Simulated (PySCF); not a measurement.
**F$_{3}$Sb, SMILES `F[Sb](F)F`: what the electrons do**

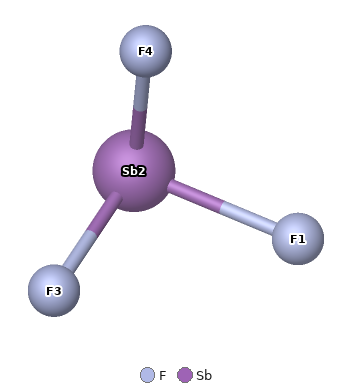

The molecule, with its atoms numbered as below. No frequency check shows the geometry to be a minimum.

Cartesian coordinates (Å):

```
F1      -1.3201    0.8367    0.7641
Sb2     -0.0015    0.0000   -0.4027
F3       1.3888    0.7273    0.7569
F4      -0.0604   -1.5640    0.7608
```

### 1. Bonding charge

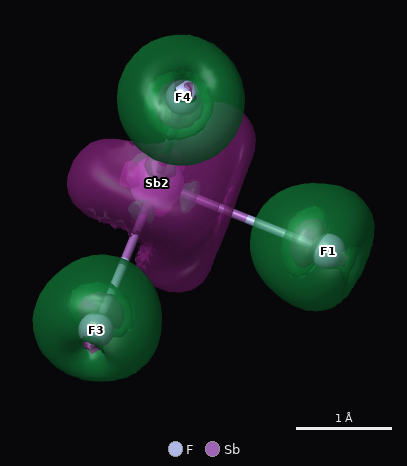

Deformation density (molecule less spherical, spin-averaged free atoms at the same positions), surfaces at ±0.1 e/Å³; green: gain, purple: loss.

Level of theory: ωB97X/def2-TZVP (PySCF), at a geometry from GFN2-xTB. Core potentials replace the inner electrons of Sb; spin–orbit coupling isn't included.

Question: How much density has each bond gained at its critical point, relative to the free atoms?

Answer: F1–Sb2, Sb2–F4 and Sb2–F3: +0.02 e/Å³ at the bond critical point (bond length 1.95 Å, Mayer order 0.9); up to 0.6 Å beside the axis the gain reaches +0.20 e/Å³. In all, 1.2 electrons gather in the regions of gain relative to the promolecule. A small or negative value marks a very polar bond, one between electron-rich atoms, whose free-atom densities already overlap strongly, a long bond to a heavier atom, or a closed-shell contact such as a hydrogen bond.

### 2. Bond critical points

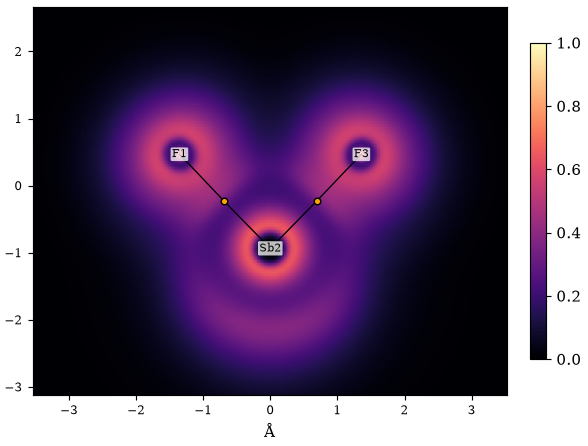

Localised orbital locator (LOL) in the plane of F1, Sb2 and F3, with bond paths and bond critical points (dots).

Question: Rank the bonds in the plane by LOL at their critical points.

Answer: F1–Sb2 and Sb2–F3: about 0.34. Values above 0.5 mark slow, localised electrons, as in shared pairs; low values at a critical point mark a polar or closed-shell contact whose critical point lies between the shells.

### 3. Electrostatic potential

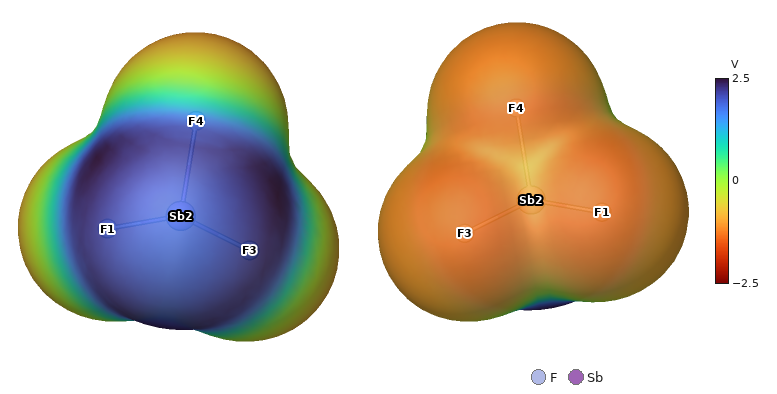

Electrostatic potential on the surface of electron density 0.001 a.u. (back view left, front view right).

Question: Where are the extremes of the potential on the surface?

Answer: Highest: 2.43 V, 2.2 Å from Sb2, and at like points elsewhere. Further maxima include −0.82 V, near F1 (1.92 Å), F4 (2.05 Å) and F3 (2.09 Å), over Sb2 (2.4 Å). Lowest: −1.31 V, 1.7 Å from F3, and at like points elsewhere. Further minima include 1.76 V, 2.4 Å from Sb2. The surface is sampled at points, so like sites can differ by a few per cent and only the strongest of them is named.

### 4. In an electric field

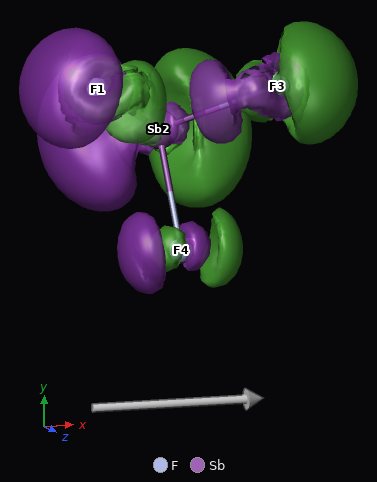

Change of the electron density in a uniform field of 0.21 V/Å along +x (arrow), surfaces at ±0.0015 e/Å³ (purple: gain, green: loss).

PySCF calculation, ωB97X/def2-TZVP, gas phase; geometry: GFN2-xTB. Core potentials replace the inner electrons of Sb; spin–orbit coupling isn't included. A basis without diffuse functions makes polarisabilities too small.

Question: What dipole is induced, and what polarisability does it imply?

Answer: The induced dipole is 0.34 D (along the field); α along this axis, from the fields in both directions, is 34 bohr³ (5.0 Å³).

Question: Which atoms gain and lose the most charge?

Answer: Electrons gather most on F1 (Hirshfeld charge changes by −0.009 e) and leave F3 most (+0.010 e); 0.035 electrons are displaced in all.

### 5. Removing or adding an electron

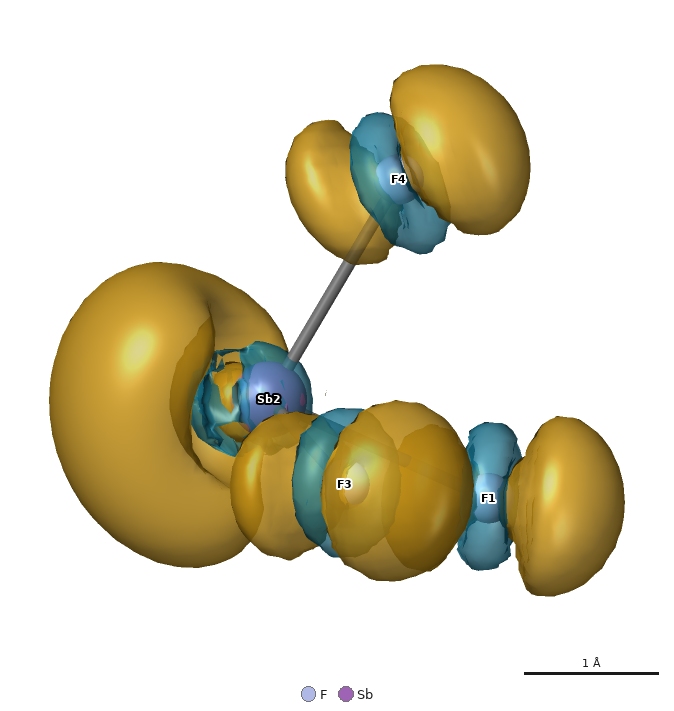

Fukui function f⁻ = ρ(N) − ρ(N−1) at fixed geometry, surfaces at ±0.03 e/Å³ (yellow positive, teal negative).

Question: On which atoms does the density change most on removal of an electron?

Answer: f⁻ (Hirshfeld-condensed) is largest on Sb2 (0.46); the vertical ionisation energy is 12.85 eV (the stability of the cation's solution wasn't checked). Condensed values hint at sites of electrophilic attack but needn't mark the atom that reacts. Orbital relaxation makes it negative in places (0.13 e in all).

| atom | f⁻ | charge |
| --- | --- | --- |
| F1 | +0.18 | −0.27 |
| Sb2 | +0.46 | +0.81 |
| F3 | +0.18 | −0.27 |
| F4 | +0.18 | −0.27 |

Time and hardware: 3 timed runs behind this (inputs of 4 atoms) took 13 to 31 s of wall time each, on one thread of Intel Xeon Platinum 8259CL (Skylake/Cascade Lake). The hosts were shared with other jobs, which can slow a run.
